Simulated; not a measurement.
Single-point calculation of LiMg$_{6}$Mo

LiMg$_{6}$Mo (R-3, 8 atoms in the cell), set up with DFT, PBE, plane waves, PAW, Ueff = 4 eV on Mg f.

The structure was made by swapping elements on the sites of another compound; it need not be a known phase.

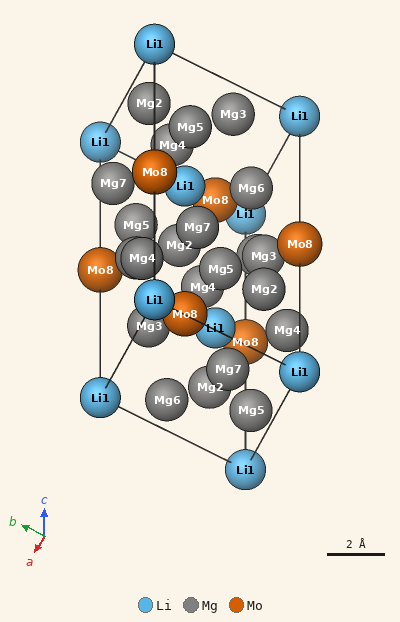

Fig. 1: The input geometry (spheres-only view of the cell 3 times as large as that of the calculation, set on its symmetry axes, seen at an oblique angle; atoms are numbered from 1 in the order of the input).

**Input file**
```yaml
crystal:
  lattice:
    - [3.679161051, 2.1241646232, 3.4932014462]
    - [-3.679161051, 2.1241646232, 3.4932014462]
    - [0.0, -4.2483292464, 3.4932014463]
  atoms:
    - { symbol: Li, position: [0.0, 0.0, 0.0] }
    - { symbol: Mg, position: [0.2587441619, 0.4971157098, 0.0102412258] }
    - { symbol: Mg, position: [0.0102412258, 0.2587441619, 0.4971157098] }
    - { symbol: Mg, position: [0.4971157098, 0.0102412258, 0.2587441619] }
    - { symbol: Mg, position: [0.7412558381, 0.5028842902, 0.9897587742] }
    - { symbol: Mg, position: [0.9897587742, 0.7412558381, 0.5028842902] }
    - { symbol: Mg, position: [0.5028842902, 0.9897587742, 0.7412558381] }
    - { symbol: Mo, position: [0.5, 0.5, 0.5] }
basis:
  ecutwfc: 420
kpoints:
  mp_grid: { grid: [6, 6, 6] }
hamiltonian:
  xc: pbe
  hubbard: { sites: [{ species: Mg, l: f, u_eff: 4.0 }] }
scf:
  occupations: { method: gaussian, width: 0.1 }
  max_iter: 80
output:
  forces: true
  eigenvalues: true
  stress: true
```

Run as:
```bash
dft run input.yaml --threads 1 --pin off --max-ram 2560MiB --backend cpu --events-out ev --progress --plain --runs-dir out
```

**The program's output**
```
Error: inconsistent input (hamiltonian.hubbard.sites[].l, hamiltonian.hubbard.sites[].shell): the file of Mg doesn't list 4f, and it can't be added: PBE doesn't bind the shell 4f of the free atom, whose level lies at +1.07 eV. Type an atom or ion with it (hamiltonian.pseudopotentials.projection_atoms), take another file or name another shell
```

**What the run reported**

| quantity | value |
| --- | --- |
| outcome | refused by the program |
| space group (tolerance 0.01 Å) | R-3 (148) |
| hardware | 1 thread of Arm Neoverse V2, 24 GiB of memory available, shared host |

The input was spoiled on purpose: a U on a shell that isn't there (`hamiltonian.hubbard`). The program refused the input: “inconsistent input (hamiltonian.hubbard.sites[].l, hamiltonian.hubbard.sites[].shell): the file of Mg doesn't list 4f, and it can't be added: PBE doesn't bind the shell 4f of the free atom, whose level lies at +1.07 eV …”

Timing: the run behind this (8 atoms in its input) lasted 0.11 s of wall time on one thread of Arm Neoverse V2. The machine was shared, and the program was a development build.
